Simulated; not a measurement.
# Which band structure is which?

PdS₂ and PtS₂ in single layers of one structure, both computed with HSE06. They differ in one element alone, Pd and Pt, which stand in one column of the periodic table. Each panel has its zero at its own valence-band top.

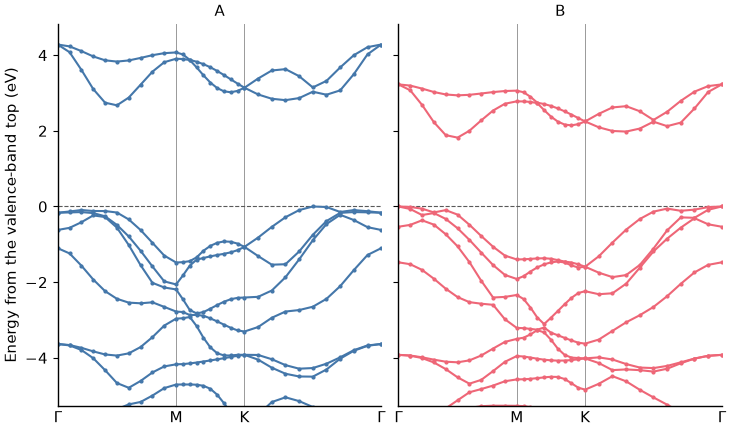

**Which panel shows which compound? The gap rises down the column in these runs.**

A is PtS₂ and B is PdS₂.

```
compound  a (Å)  gap on the path (eV)      kind                                     valence top                               conduction bottom
    PdS₂   3.55                  1.82  indirect                                               Γ  between Γ and M (about 50 % of the way from Γ)
    PtS₂   3.54                  2.67  indirect  between Γ and K (about 50 % of the way from Γ)  between Γ and M (about 50 % of the way from Γ)
```

Both gaps are indirect on this path. Spin–orbit coupling is left out, which matters most for the heaviest of them.

Measured cost of the runs behind these results (SCF and bands, HSE06, 3 atoms, k-mesh 6×6×1, cutoff 420 eV), on shared hosts:

| formula | hardware | wall time |
| --- | --- | --- |
| PdS2 | 8 threads of Intel Xeon at 2.70GHz | 2.5 min |
| PtS2 | 12 threads of Intel Xeon 6975P-C (Granite Rapids) | 67 s |
